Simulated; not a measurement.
**Single-point calculation of C2H6S2**

- system: C2H6S2
- method: B3LYP/6-31G*, RKS

The geometry comes from this level: PBE0-D4/def2-TZVP.

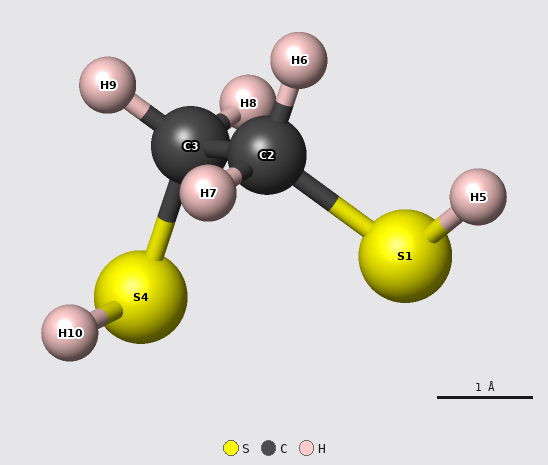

Fig. 1: The structure (ball-and-stick view, seen at a tilt; atoms are numbered from 1 in the order of the input).

**The input**
```yaml
crystal:
  periodic: [false, false, false]
  atoms:
    - symbol: S
      position_ang: [-1.358380, 0.439560, -1.287320]
    - symbol: C
      position_ang: [-0.269010, 0.629000, 0.156960]
    - symbol: C
      position_ang: [0.304070, -0.708350, 0.574850]
    - symbol: S
      position_ang: [1.193920, -1.583080, -0.735920]
    - symbol: H
      position_ang: [-2.158550, 1.474230, -0.985360]
    - symbol: H
      position_ang: [-0.849690, 1.044060, 0.983190]
    - symbol: H
      position_ang: [0.536230, 1.328480, -0.079790]
    - symbol: H
      position_ang: [-0.500020, -1.390110, 0.860310]
    - symbol: H
      position_ang: [0.958460, -0.582070, 1.440130]
    - symbol: H
      position_ang: [2.142980, -0.651680, -0.927040]
basis:
  gaussian:
    orbitals: "6-31G*"
    final_grid: {core_spheres: 3, valence_spheres: 3, degree: 7}
hamiltonian:
  xc: {name: B3LYP}
output: {orbitals: {seedname: orbitals}}
```

Machine: 1 thread of Arm Neoverse V2, 24 GiB of memory available, shared host.

Command:
```bash
dft run job.yaml --threads 1 --pin off --max-ram 3480MiB --events-out events.jsonl --progress --plain --runs-dir runs
```

**What the program printed**
```
Functional definition: B3LYP
  name "B3LYP"
  parameter a0 = 0.2
  parameter ax = 0.72
  parameter ac = 0.81
  exchange = (1 - a0 - ax)*slater_x + ax*b88_x + a0*exact_x
  correlation = (1 - ac)*vwn_rpa_c + ac*lyp_c
818 factors; integrals over basis functions are off by at most 6.0e-4 eV
mean field evaluation 1: about -23838.6052 eV, gradient 3.8e1 eV
mean field evaluation 2: about -23836.0919 eV, gradient 4.9e1 eV
mean field evaluation 4: about -23842.1594 eV, gradient 1.0e0 eV
mean field evaluation 8: about -23842.4702 eV, gradient 3.4e-1 eV
mean field evaluation 16: about -23842.4705 eV, gradient 1.3e-4 eV
mean field -23842.47051693 eV, -876.1946304902 hartree, gradient 6.0e-5 eV, S^2 0.000000; 0 other end points of the search recorded, 0 dependent functions left out
reference -23842.47074618 eV, -876.1946389150 hartree; 25, 25 occupied and 55, 55 virtual orbitals, 818 factors
Total energy: -23842.47074618 eV, -876.1946389150 hartree
```

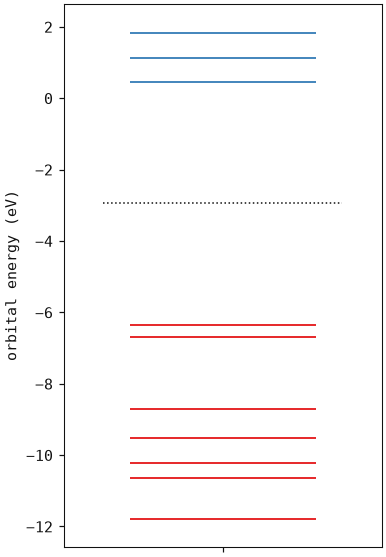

Fig. 2: Orbital energies near the frontier; the dotted line parts filled from empty levels, and levels within 0.02 eV of each other stand side by side. Highest filled −6.35 eV, lowest empty 0.45 eV, 6.80 eV apart.

**Summary**

- outcome: converged
- total energy: −876.194639 hartree
- basis functions: 80
- SCF solution under orbital rotations: stable
- HOMO: −6.35 eV
- LUMO: 0.45 eV
- wall time: 1.2 s
- peak memory: 0.13 GiB
